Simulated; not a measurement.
**BH4NSSi (SMILES SB1N[SiH2]1): density, localisation and related maps**

Input file:

```
crystal:
  periodic: [false, false, false]
  atoms:
    - {symbol: S, position_ang: [-0.755611, 2.043501, -1.141934]}
    - {symbol: B, position_ang: [-0.297916, 0.516978, -0.345906]}
    - {symbol: N, position_ang: [0.762486, -0.059163, 0.337426]}
    - {symbol: Si, position_ang: [-0.481143, -1.289246, 0.283212]}
    - {symbol: H, position_ang: [0.389377, 2.714690, -0.911219]}
    - {symbol: H, position_ang: [1.689832, 0.199223, 0.636099]}
    - {symbol: H, position_ang: [-1.060512, -1.679801, 1.593472]}
    - {symbol: H, position_ang: [-0.154412, -2.503282, -0.506950]}
basis:
  gaussian: {orbitals: def2-TZVPP}
hamiltonian: {xc: pbe0, dispersion: d4}
output: {orbitals: {seedname: orbitals}}
```

Command:

```sh
dft run in.yaml --threads 2 --pin off --events-out ev --progress --plain --max-ram 4352MiB
```

Geometry: PBE0-D4/def2-TZVP.

Method: RKS PBE0-D4/def2-TZVPP.

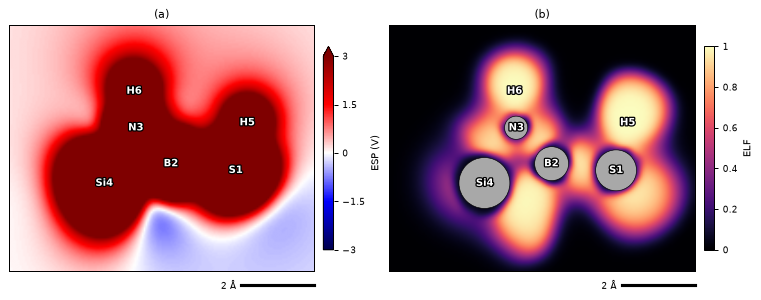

Figure 1. (a) molecular electrostatic potential; (b) ELF on the plane of atoms B2, Si4 and N3. Grey discs cover the atomic cores in the ELF map.

> Describe what can be read from this map.

The plane passes through S, B, N, Si and H nuclei.
B–N (1.39 Å): the ELF peaks at about 0.90 between the atoms: a polar covalent bond.
Si–N (1.75 Å): the ELF peaks at about 0.85 between the atoms, as expected for a polar covalent bond.
B–S (1.78 Å): the ELF peaks at about 0.95 between the atoms; a covalent bond.
Si–B (1.92 Å): the ELF peaks at about 0.70 between the atoms.
N–H (1.01 Å): the ELF climbs to about 1 towards the hydrogen, as it does in any bond to H: a covalent bond by its length.
The ELF also peaks beside S1, away from the bonds: lone-pair regions.
In this plane, outside the dense part of the molecule, the potential is most negative (−0.8 V) near S1.

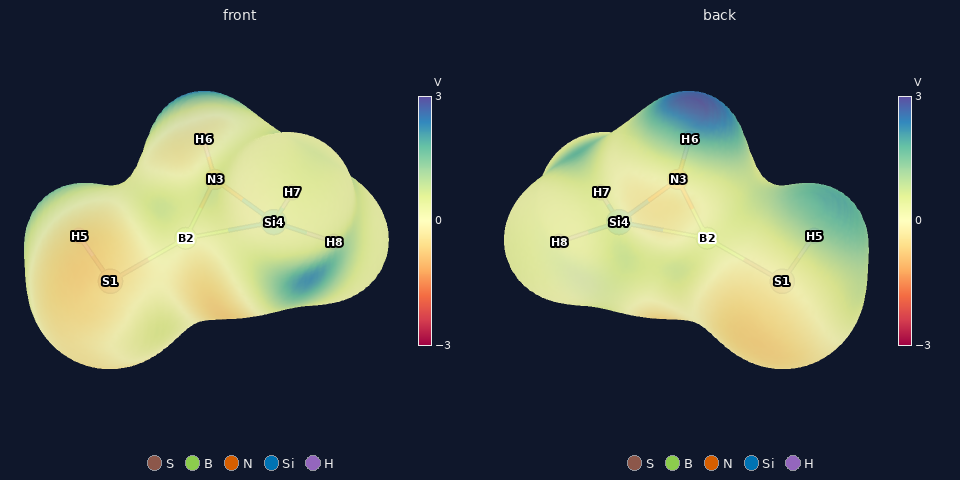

Figure 2. The electrostatic potential painted on the density surface at 0.004 e/bohr³, seen from the front and from behind; red is negative and blue positive.

> Which sites attract a positive test charge, and which a negative one?

A positive charge is drawn to the negative regions and a negative charge to the positive ones. The most negative region (about −0.7 V) lies over S1, the most positive (about +2.8 V) over H6.

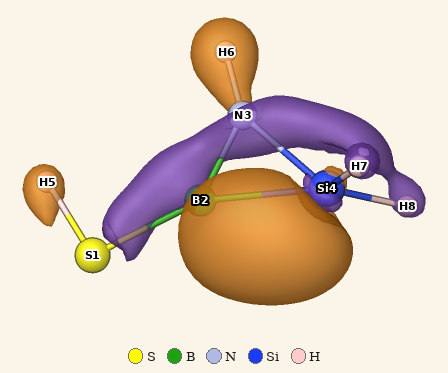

Figure 3. The HOMO at ±0.15 Å⁻³ᐟ² (orange and purple are the two phases), seen at a tilt.

> Where does this orbital lie, and at what energy?

It lies mainly on Si4 (about 40 %), B2 (about 30 %), N3 (about 10 %) and S1 (about 5 %). Its energy is −7.24 eV.

Timing: the PBE0-D4/def2-TZVPP single point behind this (8 atoms in its input) needed 2.4 s (wall time) on 2 threads of Intel Xeon Platinum 8488C. The host was shared, so the time is rough. The program was a development build.
